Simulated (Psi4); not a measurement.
# CCSD/6-31G(d) (spherical functions) run of C3H6O2 (SMILES CCOC=O)

Aim: the energy change on altering one bond length of C3H6O2 at CCSD/6-31G* (spherical functions), from 2 runs. 

The calculation is run with Psi4 1.11.

1 further run of the same task is left out (set aside as unsound or not needed).

## Step 1: The structure to begin with

The species is C3H6O2 (11 atoms), meant as a singlet with charge 0. SMILES: `CCOC=O`. The coordinates come from a PBE0-D4/def2-TZVP relaxation. This is one conformer, not always the lowest.

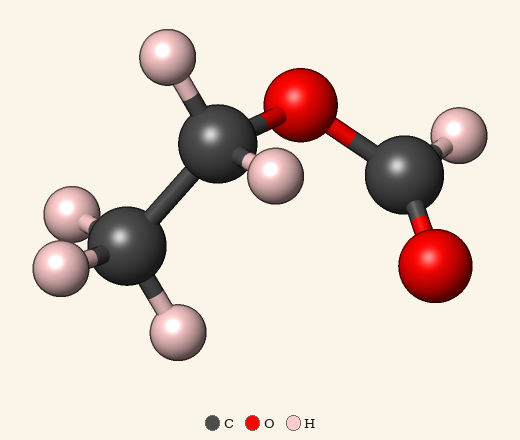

The structure, seen from a chosen angle (carbon dark grey, oxygen red, hydrogen pink).

## Step 2: The energy at CCSD/6-31G(d) (spherical functions)

File c3h6o2.inp:

```
memory 1600 MB

molecule {
  0 1
  C     -0.299500    -0.524900     1.232400
  C      0.160800     0.664100     0.426200
  O     -0.490700     0.711500    -0.855000
  C      0.057300    -0.014800    -1.824100
  O      1.038300    -0.694200    -1.733000
  H      0.156600    -0.494600     2.224600
  H     -0.004700    -1.457900     0.750600
  H     -1.384300    -0.515300     1.354300
  H      1.240500     0.642300     0.270000
  H     -0.114700     1.603600     0.905800
  H     -0.534200     0.107100    -2.743600
  units angstrom
  symmetry c1
  no_reorient
  no_com
}

set basis 6-31G*
set puream true
set e_convergence 1e-09
set d_convergence 1e-08
set scf_type pk
set num_frozen_docc 5

e, wfn = energy('ccsd', return_wfn=True)
print_variables()
```

Command:

```
$ psi4 -n 1 c3h6o2.inp c3h6o2.out
```

c3h6o2.out:

```text
[...]
  Running in c1 symmetry.
[...]
  Nuclear repulsion =  181.403757946155991
[...]
  Multiplicity = 1
[...]
  Nalpha       = 20
  Nbeta        = 20
[...]
    Number of basis functions: 82
[...]
   @RHF iter   1:  -266.69551040836461   -8.32079e-01   6.37744e-03 DIIS/ADIIS
[...]
   @RHF iter  13:  -266.82585282573820   -2.27374e-12   3.98654e-09 DIIS
[...]
    Orbital Energies [Eh]
    ---------------------
    Doubly Occupied:
       1A    -20.611354     2A    -20.558545     3A    -11.383790
       4A    -11.290689     5A    -11.221735     6A     -1.468498
       7A     -1.369096     8A     -1.046725     9A     -0.906579
      10A     -0.794466    11A     -0.739838    12A     -0.681685
      13A     -0.650330    14A     -0.619637    15A     -0.574173
      16A     -0.539269    17A     -0.535311    18A     -0.498944
      19A     -0.459495    20A     -0.453611
[...]
  @RHF Final Energy:  -266.82585282573820
   => Energetics <=
    Nuclear Repulsion Energy =            181.4037579461559915
    One-Electron Energy =                -723.6516851159790349
    Two-Electron Energy =                 275.4220743440848196
    Total Energy =                       -266.8258528257381954
[...]
 Multipole Moments:
 ------------------------------------------------------------------------------------
     Multipole            Electronic (a.u.)      Nuclear  (a.u.)        Total (a.u.)
 ------------------------------------------------------------------------------------
 L = 1.  Multiply by 2.5417464519 to convert [e a0] to [Debye]
 Dipole X            :         -6.6256838            6.1446335           -0.4810503
 Dipole Y            :         -1.0309308            1.4550891            0.4241583
 Dipole Z            :         36.2111803          -35.7825311            0.4286492
 Magnitude           :                                                    0.7714012
[...]
      * MP2 total energy                      = -267.556184482196898
[...]
      * CCSD total energy                     = -267.591852109743400
[...]
```

Run time: 21 s. Hardware: 1 thread of Intel Xeon Platinum 8488C (Sapphire Rapids), shared host; peak memory 0.46 GiB.

## Step 3: The distorted shape at the same level

File c3h6o2.inp:

```
memory 1.6 GB

molecule m {
  0 1
  C     -0.463918    -0.306986     1.523162
  C     -0.003618     0.882014     0.716962
  O     -0.655118     0.929414    -0.564238
  C      0.057300    -0.014800    -1.824100
  O      1.038300    -0.694200    -1.733000
  H     -0.007818    -0.276686     2.515362
  H     -0.169118    -1.239986     1.041362
  H     -1.548718    -0.297386     1.645062
  H      1.076082     0.860214     0.560762
  H     -0.279118     1.821514     1.196562
  H     -0.534200     0.107100    -2.743600
  units angstrom
  symmetry c1
}

set puream true
set e_convergence 1e-09
set d_convergence 1e-08
set scf_type pk
set num_frozen_docc 5

e, wfn = energy("ccsd/6-31G*", return_wfn=True)
```

Command:

```
$ psi4 -n 1 c3h6o2.inp c3h6o2.out
```

c3h6o2.out:

```text
[...]
  Running in c1 symmetry.
[...]
  Nuclear repulsion =  169.882802511295239
[...]
  Multiplicity = 1
[...]
  Nalpha       = 20
  Nbeta        = 20
[...]
    Number of basis functions: 82
[...]
   @RHF iter   1:  -266.59510195689620   -1.36830e+00   6.82594e-03 DIIS/ADIIS
[...]
   @RHF iter  14:  -266.75173772226367   -1.76215e-12   2.99378e-09 DIIS
[...]
    Orbital Energies [Eh]
    ---------------------
    Doubly Occupied:
       1A    -20.624496     2A    -20.579727     3A    -11.430158
       4A    -11.270659     5A    -11.208715     6A     -1.450329
       7A     -1.310274     8A     -1.007604     9A     -0.871557
      10A     -0.813431    11A     -0.702473    12A     -0.671695
      13A     -0.620342    14A     -0.599747    15A     -0.574451
      16A     -0.551665    17A     -0.518417    18A     -0.501763
      19A     -0.436321    20A     -0.428417
[...]
  @RHF Final Energy:  -266.75173772226367
   => Energetics <=
    Nuclear Repulsion Energy =            169.8828025112952389
    One-Electron Energy =                -700.9246001568637894
    Two-Electron Energy =                 264.2900599233048524
    Total Energy =                       -266.7517377222636696
[...]
 Multipole Moments:
 ------------------------------------------------------------------------------------
     Multipole            Electronic (a.u.)      Nuclear  (a.u.)        Total (a.u.)
 ------------------------------------------------------------------------------------
 L = 1.  Multiply by 2.5417464519 to convert [e a0] to [Debye]
 Dipole X            :          1.1397248           -1.3491623           -0.2094375
 Dipole Y            :          0.0240095            0.0422458            0.0662553
 Dipole Z            :         -6.2204472            6.0339627           -0.1864845
 Magnitude           :                                                    0.2881498
[...]
      * MP2 total energy                      = -267.505176860965378
[...]
      * CCSD total energy                     = -267.537771220437492
[...]
```

Run time: 22 s. Hardware: 1 thread of Intel Xeon Platinum 8488C (Sapphire Rapids), shared host; peak memory 0.46 GiB.

## Step 4: Results

Level: CCSD/6-31G* (spherical functions), 5 core orbitals frozen.

| quantity | value |
| --- | --- |
| first shape: total energy | -267.59185 Eh |
| first shape: HOMO energy (Hartree–Fock orbitals) | -12.34 eV |
| first shape: LUMO energy (Hartree–Fock orbitals) | 5.11 eV |
| first shape: HOMO–LUMO gap (Hartree–Fock orbitals) | 17.46 eV |
| first shape: correlation energy (5 core orbitals frozen) | -766.0 mEh |
| first shape: T1 diagnostic | 0.015 |
| distorted shape: total energy | -267.53777 Eh |
| distorted shape: HOMO energy (Hartree–Fock orbitals) | -11.66 eV |
| distorted shape: LUMO energy (Hartree–Fock orbitals) | 3.63 eV |
| distorted shape: HOMO–LUMO gap (Hartree–Fock orbitals) | 15.28 eV |
| distorted shape: correlation energy (5 core orbitals frozen) | -786.0 mEh |
| distorted shape: T1 diagnostic | 0.019 |
| energy change with the O3–C4 bond stretched from 1.329 to 1.728 Å | 1.472 eV |

With the O3–C4 bond stretched from 1.329 to 1.728 Å the energy rises by 1.47 eV (142 kJ/mol). The first shape isn't relaxed at this level, so the change isn't measured from a minimum.
